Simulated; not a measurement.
Input

```
crystal:
  periodic: [false, false, false]
  atoms:
    - {symbol: F, position_ang: [-2.536590, -1.049440, 2.685531]}
    - {symbol: Si, position_ang: [-1.689904, -1.515732, 1.407751]}
    - {symbol: F, position_ang: [-2.038487, -3.053948, 1.125963]}
    - {symbol: C, position_ang: [0.092948, -1.259963, 1.648480]}
    - {symbol: C, position_ang: [1.229690, -0.827021, 1.455782]}
    - {symbol: Si, position_ang: [2.580487, 0.110346, 0.682136]}
    - {symbol: F, position_ang: [3.244286, 1.151571, 1.703052]}
    - {symbol: F, position_ang: [3.741838, -0.852947, 0.143261]}
    - {symbol: C, position_ang: [1.716768, 0.952986, -0.676476]}
    - {symbol: C, position_ang: [0.792945, 1.296989, -1.414678]}
    - {symbol: Si, position_ang: [-0.890529, 1.405416, -2.089955]}
    - {symbol: F, position_ang: [-1.453989, 2.904670, -2.047307]}
    - {symbol: F, position_ang: [-0.956916, 0.901907, -3.609529]}
    - {symbol: C, position_ang: [-1.809911, 0.306160, -0.972723]}
    - {symbol: C, position_ang: [-2.022628, -0.470984, -0.041298]}
basis:
  gaussian: {orbitals: def2-TZVP, initial_orbitals: start.molden}
hamiltonian: {xc: pbe0, dispersion: d4}
scf: {omitted_lower_state_checks: [starts]}
output: {orbitals: {seedname: orbitals}}
```

Run with:

```sh
dft run in.yaml --threads 4 --pin off --events-out ev --progress --plain --max-ram 6963MiB
```

Geometry: r2SCAN-D4/def2-SVP.

Theory: RKS PBE0-D4/def2-TZVP.

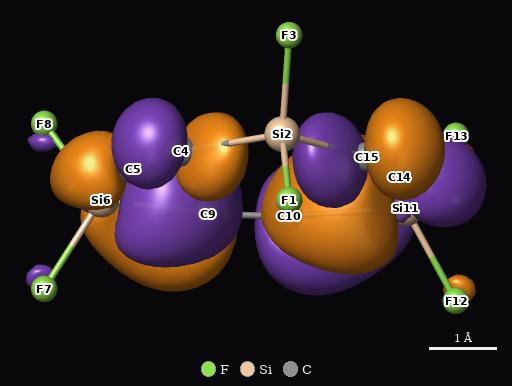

C₆F₆Si₃. The LUMO at ±0.1 Å⁻³ᐟ² (orange and purple are the two phases), seen from one side.

Q: Where does this orbital lie, and at what energy?

A: It lies mainly on C9 (about 20 %), C10 (about 20 %), Si6 (about 15 %), Si11 (about 15 %), C4 (about 5 %), C5 (about 5 %), C14 (about 5 %) and C15 (about 5 %). It is one of a degenerate set, so its orientation is arbitrary. Its energy is −2.57 eV.

Run time: the PBE0-D4/def2-TZVP single point behind this (15 atoms in its input) needed 29 s of wall time on 4 threads of Arm Neoverse V1. The host was shared, so the time is rough. The program was a development build.
